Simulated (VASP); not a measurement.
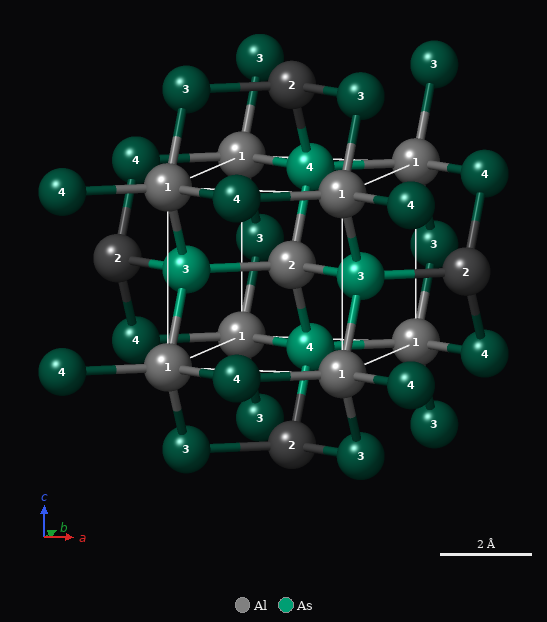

The structure (ball-and-stick view of the cell of the calculation, seen slightly off an axis; neighbours outside the cell are drawn fainter; atoms are numbered from 1 in the order of the input). Near neighbours in the crystal (not all of them lie inside the picture): Al has 4 As at 2.45 to 2.46 Å; As has 4 Al at 2.45 to 2.46 Å.

**AlAs: potential calculation**

AlAs (Imm2, 4 atoms in the cell), computed with Kohn-Sham DFT of a periodic cell, LDA, VASP PAW LDA potentials, recommended, no spin polarisation (VASP 6.6.1).

The structure was built on a prototype by a generator; it need not be a known phase.

**OSZICAR**
```
N       E                     dE             d eps       ncg     rms          rms(c)
DAV:   1     0.193334842557E+02    0.19333E+02   -0.35793E+03   192   0.513E+02
DAV:   2    -0.193100636071E+02   -0.38644E+02   -0.34627E+02   272   0.105E+02
DAV:   3    -0.213455761340E+02   -0.20355E+01   -0.20197E+01   236   0.262E+01
DAV:   4    -0.213714113040E+02   -0.25835E-01   -0.25816E-01   220   0.329E+00
DAV:   5    -0.213720022016E+02   -0.59090E-03   -0.59087E-03   248   0.396E-01    0.503E+00
DAV:   6    -0.208095667410E+02    0.56244E+00   -0.81970E-01   204   0.439E+00    0.280E+00
DAV:   7    -0.206840138972E+02    0.12555E+00   -0.36830E-01   224   0.296E+00    0.921E-01
DAV:   8    -0.206763658200E+02    0.76481E-02   -0.18869E-02   204   0.816E-01    0.135E-01
DAV:   9    -0.206764111471E+02   -0.45327E-04   -0.65617E-04   216   0.177E-01    0.583E-02
DAV:  10    -0.206764383718E+02   -0.27225E-04   -0.49025E-05   236   0.437E-02    0.945E-03
DAV:  11    -0.206764368913E+02    0.14804E-05   -0.75182E-06   220   0.156E-02    0.726E-03
DAV:  12    -0.206764364578E+02    0.43356E-06   -0.95875E-07   124   0.551E-03
   1 F= -.20676436E+02 E0= -.20676436E+02  d E =-.661012E-14
```

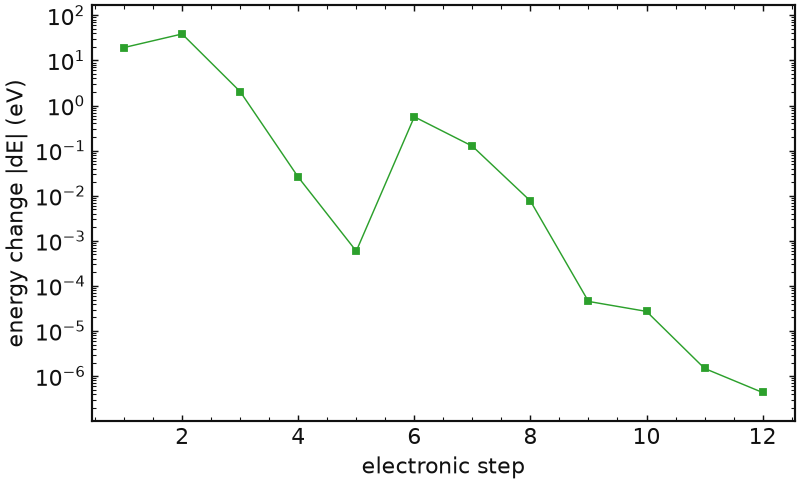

Convergence of the self-consistent field: energy change |dE| against the electronic step. It takes 12 electronic steps. The density is held fixed in the first few steps, and dE rises again when its update begins.

**Parts of OUTCAR**
```
PREC = Accurate
   ENCUT = 220
   EDIFF = 1E-6
   ISMEAR = 0
   LREAL = False
   LASPH = True
   NELM = 80
   ISIF = 2

 ion  position               nearest neighbor table
   1  0.000  1.000  0.000-   3 2.45   3 2.45   4 2.46   4 2.46
   2  0.500  0.500  0.500-   4 2.45   4 2.45   3 2.46   3 2.46
   3  0.000  0.250  0.500-   1 2.45   1 2.45   2 2.46   2 2.46
   4  0.500  0.750  0.000-   2 2.45   2 2.45   1 2.46   1 2.46

  LATTYP: Found a simple orthorhombic cell.
 ALAT       =     4.0019609286
 B/A-ratio  =     1.0027741205
 C/A-ratio  =     1.4181367613

  Lattice vectors:

 A1 = (   0.0000000000,   0.0000000000,   4.0019609286)
 A2 = (   4.0130628506,   0.0000000000,   0.0000000000)
 A3 = (   0.0000000000,   5.6753279100,   0.0000000000)

Analysis of symmetry for initial positions (statically):
=====================================================================
 Subroutine PRICEL returns following result:

  LATTYP: Found a body centered orthorhombic cell.
 ALAT       =     4.0019609286
 B/A-ratio  =     1.0027741205
 C/A-ratio  =     1.4181367613

  Lattice vectors:

 A1 = (  -2.0065314253,  -2.8376639550,  -2.0009804643)
 A2 = (   2.0065314253,  -2.8376639550,   2.0009804643)
 A3 = (  -2.0065314253,   2.8376639550,   2.0009804643)

   2 primitive cells build up your supercell.

 Routine SETGRP: Setting up the symmetry group for a
 simple orthorhombic supercell.

 Subroutine GETGRP returns: Found  4 space group operations
 (whereof  4 operations were pure point group operations)
 out of a pool of  8 trial point group operations.

The static configuration has the point symmetry C_2v.

Analysis of symmetry for dynamics (positions and initial velocities):
=====================================================================
 Subroutine PRICEL returns following result:

  LATTYP: Found a body centered orthorhombic cell.
 ALAT       =     4.0019609286
 B/A-ratio  =     1.0027741205
 C/A-ratio  =     1.4181367613

  Lattice vectors:

 A1 = (  -2.0065314253,  -2.8376639550,  -2.0009804643)
 A2 = (   2.0065314253,  -2.8376639550,   2.0009804643)
 A3 = (  -2.0065314253,   2.8376639550,   2.0009804643)

   2 primitive cells build up your supercell.

 Routine SETGRP: Setting up the symmetry group for a
 simple orthorhombic supercell.

 Subroutine GETGRP returns: Found  4 space group operations
 (whereof  4 operations were pure point group operations)
 out of a pool of  8 trial point group operations.

The dynamic configuration has the point symmetry C_2v.

 Subroutine INISYM returns: Found  4 space group operations
 (whereof  4 operations are pure point group operations),
 and found     2 'primitive' translations

----------------------------------------------------------------------------------------

                                     Primitive cell

  volume of cell :      45.5732

  direct lattice vectors                    reciprocal lattice vectors
    -2.006531425 -2.837663955 -2.000980464    -0.249186229 -0.176201273  0.000000000
     2.006531425 -2.837663955  2.000980464    -0.000000000 -0.176201273  0.249877502
    -2.006531425  2.837663955  2.000980464    -0.249186229  0.000000000  0.249877502

  length of vectors
     4.010290251  4.010290251  4.010290251     0.305189556  0.305754239  0.352891687

  position of ions in fractional coordinates (direct lattice)
     0.000144891  0.000144891  0.000000000
     0.749855109  0.249855109  0.500000000

  ion indices of the primitive-cell ions
   primitive index   ion index
                 1           1
                 2           4

----------------------------------------------------------------------------------------

 KPOINTS: regular mesh

Automatic generation of k-mesh.
 Grid dimensions read from file:
 generate k-points for:    3    3    3

 Generating k-lattice:

  Cartesian coordinates                     Fractional coordinates (reciprocal lattice)
     0.083062076  0.000000000  0.000000000     0.333333333  0.000000000  0.000000000
     0.000000000  0.058733758  0.000000000     0.000000000  0.333333333  0.000000000
     0.000000000  0.000000000  0.083292501     0.000000000  0.000000000  0.333333333

  Length of vectors
     0.083062076  0.058733758  0.083292501

  Shift w.r.t. Gamma in fractional coordinates (k-lattice)
     0.000000000  0.000000000  0.000000000

 Subroutine IBZKPT returns following result:
 ===========================================

 Found      8 irreducible k-points:

 Following reciprocal coordinates:
            Coordinates               Weight
  0.000000  0.000000  0.000000      1.000000
  0.333333  0.000000  0.000000      2.000000
  0.000000  0.333333  0.000000      2.000000
  0.333333  0.333333  0.000000      4.000000
  0.000000  0.000000  0.333333      2.000000
  0.333333  0.000000  0.333333      4.000000
  0.000000  0.333333  0.333333      4.000000
  0.333333  0.333333  0.333333      8.000000
   k-points           NKPTS =      8   k-points in BZ     NKDIM =      8   number of bands    NBANDS=     12
   number of dos      NEDOS =    301   number of ions     NIONS =      4
   total plane-waves  NPLWV =  11200
   dimension x,y,z NGX =    20 NGY =   28 NGZ =   20
   dimension x,y,z NGXF=    40 NGYF=   56 NGZF=   40
   ions per type =               2   2
   NGX,Y,Z   is equivalent  to a cutoff of   8.29,  8.20,  8.31 a.u.
   NGXF,Y,Z  is equivalent  to a cutoff of  16.57, 16.40, 16.62 a.u.
 SYSTEM =  unknown system
   PREC   = accura    normal or accurate (medium, high low for compatibility)
   ISTART =      0    job   : 0-new  1-cont  2-samecut
   ICHARG =      2    charge: 1-file 2-atom 10-const
   ISPIN  =      1    spin polarized calculation?
   LNONCOLLINEAR =      F non collinear calculations
   LSORBIT =      F    spin-orbit coupling
   LASPH  =      T    aspherical Exc in radial PAW
   ENCUT  =  220.0 eV  16.17 Ry    4.02 a.u.   4.85  6.86  4.84*2*pi/ulx,y,z
   NELM   =     80;   NELMIN=  2; NELMDL= -5     # of ELM steps
   EDIFF  = 0.1E-05   stopping-criterion for ELM
   LREAL  =      F    real-space projection
   EDIFFG = 0.1E-04   stopping-criterion for IOM
   NSW    =      0    number of steps for IOM
   IBRION =     -1    ionic relax: 0-MD 1-quasi-New 2-CG
   NFREE  =      0    steps in history (QN), initial steepest desc. (CG)
   ISIF   =      2    stress and relaxation
   ISYM   =      2    0-nonsym 1-usesym 2-fastsym
   POTIM  = 0.5000    time-step for ionic-motion
   TEBEG  =    0.0;   TEEND  =   0.0 temperature during run
   PSTRESS=    0.0 pullay stress
   NELECT =      16.0000    total number of electrons
   NUPDOWN=      -1.0000    fix difference up-down
   EMIN   =  10.00;   EMAX   =-10.00  energy-range for DOS
   EFERMI =   0.00;   METHOD = LEGACY
   ISMEAR =     0;   SIGMA  =   0.02  broadening in eV -4-tet -1-fermi 0-gaus
   EFERMI_NEDOS =   21; number of points for ismear=-14 and -15
   IALGO  =     38    algorithm
   IMIX   =      4    mixing-type and parameters
     AMIX     =   0.40;   BMIX     =  1.00
     AMIX_MAG =   1.60;   BMIX_MAG =  1.00
  volume/ion in A,a.u.               =      22.79       153.77
  Fermi-wavevector in a.u.,A,eV,Ry     =   0.916646  1.732209 11.432154  0.840240
  Thomas-Fermi vector in A             =   2.041525
   LORBIT       =      0    0 simple, 1 ext, 2 COOP (PROOUT), +10 PAW based schemes
   GGA     = CA    functional components
   LHFCALC =     F    Hartree Fock is set to
   AEXX    =    0.0000 exact exchange contribution
   IVDW    =     0    specifies the selected vdW correction
   LEPSILON=     F    determine dielectric tensor
   LRPA    =     F    only Hartree local field effects (RPA)
 non-spin polarized calculation
 Gauss-broadening in eV      SIGMA  =   0.02
  energy-cutoff  :      220.00
  volume of cell :       91.15
 maximum number of plane-waves:       681
 NGX is ok and might be reduce to    20
   NGX =  9   NGY = 13   NGZ =  9

 number of electron      16.0000013 magnetization

 Free energy of the ion-electron system (eV)
  ---------------------------------------------------
  ext. energy  EPLUGINS =         0.00000000
  ---------------------------------------------------
  free energy    TOTEN  =       -20.67643646 eV

  energy without entropy =      -20.67643646  energy(sigma->0) =      -20.67643646

 E-fermi :   3.9056     XC(G=0):  -9.2484     alpha+bet :-10.2955

 val. band max:        3.8058290011   @ k =   0.0000   0.0000   0.0000
 cond. band min:       5.0999713247   @ k =   0.0000   0.0000   0.0000
 fundamental gap:      1.2941423237
 Fermi energy:         3.9055686207

 k-point     1 :       0.0000    0.0000    0.0000
  band No.  band energies     occupation
      1      -8.0867      2.00000
      2      -6.1312      2.00000
      3      -1.6761      2.00000
      4       1.6004      2.00000
      5       1.6309      2.00000
      6       3.7822      2.00000
      7       3.7866      2.00000
      8       3.8058      2.00000
      9       5.1000      0.00000
     10       5.6125      0.00000
     11       5.9624      0.00000
     12       7.9817      0.00000

 k-point     2 :       0.3333    0.0000    0.0000
  band No.  band energies     occupation
      1      -7.4105      2.00000
      2      -6.2688      2.00000
      3      -1.2977      2.00000
      4       0.2318      2.00000
      5       0.4383      2.00000
      6       2.0779      2.00000
      7       2.2674      2.00000
      8       3.4641      2.00000
      9       6.2787      0.00000
     10       7.3351      0.00000
     11       8.4252      0.00000
     12       8.7018      0.00000

 k-point     3 :       0.0000    0.3333    0.0000
  band No.  band energies     occupation
      1      -7.7302      2.00000
      2      -6.8092      2.00000
      3      -0.5431      2.00000
      4       1.7304      2.00000
      5       1.9828      2.00000
      6       2.0121      2.00000
      7       2.9939      2.00000
      8       3.0188      2.00000
      9       5.6577      0.00000
     10       6.6669      0.00000
     11       6.9603      0.00000
     12       7.5513      0.00000

 k-point     4 :       0.3333    0.3333    0.0000
  band No.  band energies     occupation
      1      -7.1470      2.00000
      2      -6.5718      2.00000
      3      -1.5093      2.00000
      4      -0.7432      2.00000
      5       1.6477      2.00000
      6       2.5403      2.00000
      7       3.1176      2.00000
      8       3.1399      2.00000
      9       6.0014      0.00000
     10       6.6441      0.00000
     11       8.4458      0.00000
     12       8.5610      0.00000

 k-point     5 :       0.0000    0.0000    0.3333
  band No.  band energies     occupation
      1      -7.4055      2.00000
      2      -6.2608      2.00000
      3      -1.2952      2.00000
      4       0.2349      2.00000
      5       0.4429      2.00000
      6       2.0875      2.00000
      7       2.2427      2.00000
      8       3.4478      2.00000
      9       6.2478      0.00000
     10       7.2979      0.00000
     11       8.4091      0.00000
     12       8.6752      0.00000

 k-point     6 :       0.3333    0.0000    0.3333
  band No.  band energies     occupation
      1      -6.8061      2.00000
      2      -6.1038      2.00000
      3      -1.4289      2.00000
      4      -0.5335      2.00000
      5       0.8272      2.00000
      6       1.0747      2.00000
      7       1.9838      2.00000
      8       1.9878      2.00000
      9       5.6546      0.00000
     10       6.6652      0.00000
     11       6.8497      0.00000
     12       7.7856      0.00000

 k-point     7 :       0.0000    0.3333    0.3333
  band No.  band energies     occupation
      1      -7.1416      2.00000
      2      -6.5651      2.00000
      3      -1.5019      2.00000
      4      -0.7343      2.00000
      5       1.6434      2.00000
      6       2.5169      2.00000
      7       3.1137      2.00000
      8       3.1205      2.00000
      9       5.9806      0.00000
     10       6.6150      0.00000
     11       8.4425      0.00000
     12       8.5638      0.00000

 k-point     8 :       0.3333    0.3333    0.3333
  band No.  band energies     occupation
      1      -6.6209      2.00000
      2      -6.2638      2.00000
      3      -1.2922      2.00000
      4      -0.8811      2.00000
      5       0.2379      2.00000
      6       1.0452      2.00000
      7       2.1252      2.00000
      8       2.2421      2.00000
      9       6.2567      0.00000
     10       7.3440      0.00000
     11       8.2067      0.00000
     12       8.8167      0.00000

------------------------ aborting loop because EDIFF is reached ----------------------------------------

  FORCE on cell =-STRESS in cart. coord.  units (eV):
  Direction    XX          YY          ZZ          XY          YZ          ZX
  --------------------------------------------------------------------------------------
  -------------------------------------------------------------------------------------
  Total       -0.2013856     -1.5704086      0.0001114      0.0000000      0.0000000      0.0000000
  in kB       -3.5399680    -27.6047285      0.0019577      0.0000000      0.0000000      0.0000000
  external PRESSURE =     -10.3809129 kB  Pullay stress =       0.0000000 kB

 VOLUME and BASIS-vectors are now :
 -----------------------------------------------------------------------------
  energy-cutoff  :      220.00
  volume of cell :       91.15
      direct lattice vectors                 reciprocal lattice vectors
     4.013062851  0.000000000  0.000000000     0.249186229  0.000000000  0.000000000
     0.000000000  5.675327910  0.000000000     0.000000000  0.176201273  0.000000000
     0.000000000  0.000000000  4.001960929     0.000000000  0.000000000  0.249877502

 POSITION                                       TOTAL-FORCE (eV/Angst)
 -----------------------------------------------------------------------------------
      0.00000      5.67451      0.00000        -0.000000     -0.005080      0.000000
      2.00653      2.83684      2.00098        -0.000000     -0.005080      0.000000
      0.00000      1.41965      2.00098        -0.000000      0.005080     -0.000000
      2.00653      4.25732      0.00000         0.000000      0.005080     -0.000000
 -----------------------------------------------------------------------------------
    total drift:                                0.000000      0.000020     -0.000000

  FREE ENERGIE OF THE ION-ELECTRON SYSTEM (eV)
  ---------------------------------------------------
  free  energy   TOTEN  =       -20.6764364578 eV

  energy  without entropy=      -20.6764364578  energy(sigma->0) =      -20.67643646
```

**CONTCAR**
```
AlAs
   1.00000000000000
     4.0130628505999999    0.0000000000000000    0.0000000000000000
     0.0000000000000000    5.6753279100000000    0.0000000000000000
     0.0000000000000000    0.0000000000000000    4.0019609286000000
  Al              As
     2     2
Direct
     0.0000000000000000    0.9998551087826115    0.0000000000000000
     0.5000000000000000    0.4998551087826115    0.5000000000000000
     0.0000000000000000    0.2501448912173885    0.5000000000000000
     0.5000000000000000    0.7501448912173885    0.0000000000000000

  0.00000000E+00  0.00000000E+00  0.00000000E+00
  0.00000000E+00  0.00000000E+00  0.00000000E+00
  0.00000000E+00  0.00000000E+00  0.00000000E+00
  0.00000000E+00  0.00000000E+00  0.00000000E+00
```

The run was set up as follows.

**INCAR**
```
PREC = Accurate
ENCUT = 220
EDIFF = 1E-6
ISMEAR = 0
SIGMA = 0.02
LREAL = False
LASPH = True
NELM = 80
ALGO = Normal
ISIF = 2
LWAVE = False
LCHARG = True
LVHAR = True
```

**KPOINTS**
```
regular mesh
0
Gamma
  3 3 3
```

**POSCAR**
```
AlAs                                    
1.0
    4.0130628506      0.0000000000      0.0000000000
    0.0000000000      5.6753279100      0.0000000000
    0.0000000000      0.0000000000      4.0019609286
  Al              As            
     2     2
Direct
     0.0000000000000000    0.9998551087826117    1.0000000000000000
     0.5000000000000000    0.4998551087826118    0.5000000000000000
     0.0000000000000000    0.2501448912173883    0.5000000000000000
     0.5000000000000000    0.7501448912173883    0.0000000000000000
```

Run as:
```bash
cat potpaw_LDA.64/Al/POTCAR potpaw_LDA.64/As/POTCAR > POTCAR
mpirun -np 1 vasp_std > vasp.out
```

**Summary**

```csv
quantity,value
outcome,converged
space group (tolerance 0.01 Å),Imm2 (44)
electrons treated,16
free energy,−20.6764 eV
Fermi energy of the self-consistent step,3.906 eV
gap on the k-point mesh,1.29 eV
pressure,−1.04 GPa
largest force (length of the vector),0.005 eV/Å
hardware,"1 thread of Intel Xeon (Granite Rapids), 96 GiB of memory available, shared host"
wall time,1.9 s
peak memory,0.12 GiB
```
